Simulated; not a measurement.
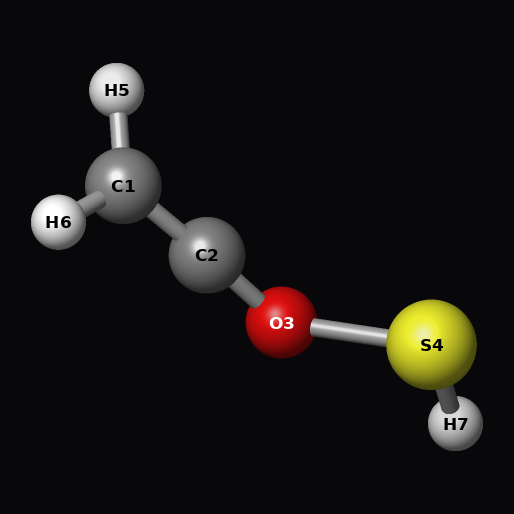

Charge +1, singlet. The computed structure is the end point of a PBE0-D4/def2-TZVP optimisation. No frequency run is at hand to confirm it as a minimum.

List the bonds and their lengths.

```csv
bond,length (Å)
C1–C2,1.277
C1–H5,1.089
C1–H6,1.089
C2–O3,1.204
O3–S4,1.773
S4–H7,1.348
```

Time and hardware: the PBE0-D4/def2-TZVP relaxation behind this (7 atoms in its input) took 87 s of wall time on 2 threads of Intel Xeon Platinum 8488C. The host was shared with other jobs. The program was a development build.
